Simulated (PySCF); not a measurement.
C3H8SSi

```xyz
13

C    -1.2672    1.4989    0.6681
C    -1.1669    0.3431    0.0378
C    -0.4217   -0.8385    0.5525
Si    1.2060   -1.0822   -0.4152
S     1.7149   -3.1762   -0.4617
H    -0.8150    1.6575    1.6339
H    -1.8071    2.3326    0.2535
H    -1.6278    0.2116   -0.9323
H    -1.0459   -1.7289    0.4465
H    -0.2066   -0.7091    1.6145
H     1.0738   -0.7661   -1.8291
H     2.3002   -0.3498    0.2161
H     1.5335   -3.4208    0.8277
```

Geometry: GFN2-xTB, dihedral held.

Theory: PySCF 2.14.0, PBE0/pcSseg-1, SCF density, gas phase, non-relativistic.

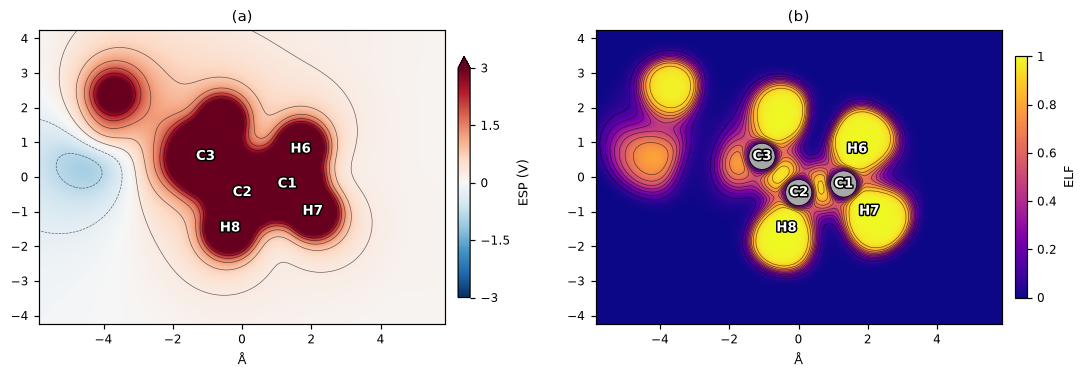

Figure 1. (a) molecular electrostatic potential; (b) ELF on the plane of atoms C3, C2 and H8. Grey discs cover the atomic cores in the ELF map.

> Interpret the plot.

The plane passes through C and H nuclei. C–C (1.32 Å): the ELF peaks at about 0.95 between the atoms (a short, multiple covalent bond). C–H (1.08 Å): the ELF climbs to about 1 towards the hydrogen, as it does in any bond to H (an ordinary covalent bond to hydrogen). C–C (1.49 Å): the ELF peaks at about 0.95 between the atoms (a shared electron pair). In this plane, outside the dense part of the molecule, the potential is most negative (−1.0 V) near S5, which lies off the plane.

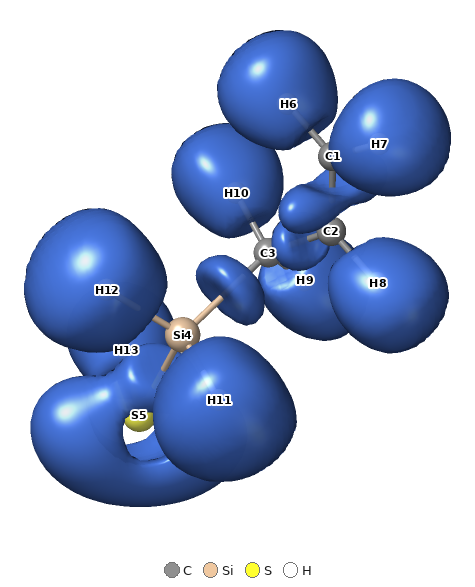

Figure 2. Isosurface of the ELF at 0.8 (blue), seen at an oblique angle. Core shells and regions of very low density are left out.

> Where are the electrons localised?

At this value the surface marks out two regions between bonded C–C atoms (shared pairs), one region between bonded C–Si atoms (shared pairs), eight regions around hydrogen nuclei and one region on S in which the atom's valence shell and bonds are merged. Along the contacts the grid gives the following. C–Si (1.91 Å): the ELF peaks at about 0.95 between the atoms, as expected for localised, covalent bonding.

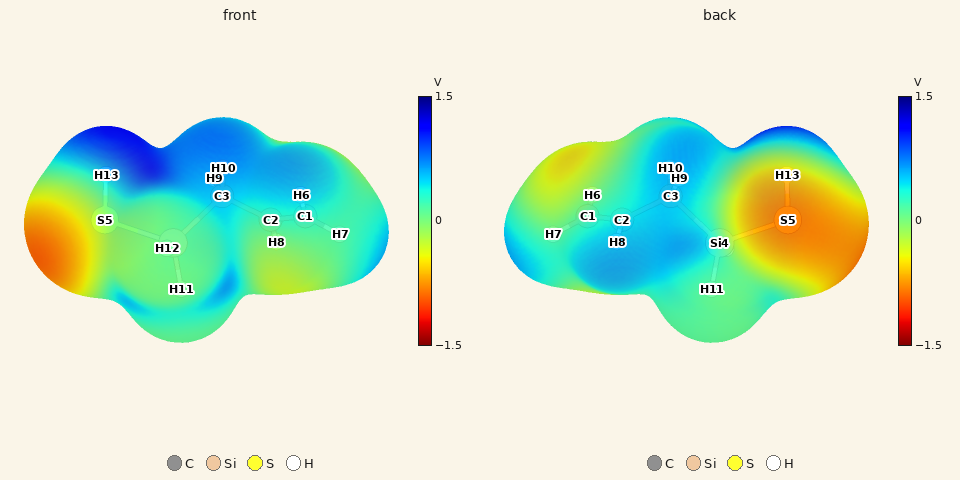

Figure 3. The electrostatic potential painted on the density surface at 0.001 e/bohr³, seen from the front and from behind; the colour scale runs from red (negative) to blue (positive).

> Which sites attract a positive test charge, and which a negative one?

A positive charge is drawn to the negative regions and a negative charge to the positive ones. The most negative region (about −0.9 V, or −21 kcal/mol for a unit charge) lies over S5, the most positive (about +1.1 V, or +25 kcal/mol for a unit charge) over Si4 and H13.

> How polar is the molecule by this calculation?

Its dipole moment is 1.84 D.

The PBE0/pcSseg-1 NMR shielding run behind this (13 atoms in its input) took 16 s (wall time) on one thread (processor not recorded).
